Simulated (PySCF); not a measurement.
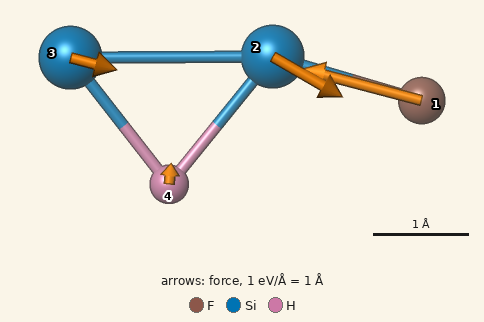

Starting geometry of Si$_{2}$HF with the computed forces as orange arrows. A ball-and-stick model, seen at a tilt.

Level of theory: PySCF 2.14.0, RKS PBE0-D4/def2-TZVP, density fitting. 

Q: What follows when this structure is relaxed?

A: It isn't relaxed: the largest force vector, on F1, is 1.31 eV/Å. The final displacements follow the starting forces only in part (cosine between the two patterns 0.72). The atom that moves furthest after the best rigid fit is F1 (0.051 Å). By element the largest moves are F 0.051 Å, H 0.032 Å, Si 0.026 Å. Among the contacts that change: F1–Si2 1.638 → 1.593 Å, Si2–H4 1.731 → 1.698 Å, Si2–Si3 2.129 → 2.103 Å, Si3–H4 1.694 → 1.675 Å. The energy falls by 3.93 kJ/mol in 5 geometry steps.

The PBE0-D4/def2-TZVP run behind this (4 atoms in its input) took 35 s of wall time on 2 threads of Arm Neoverse V1. The host was shared with other jobs.
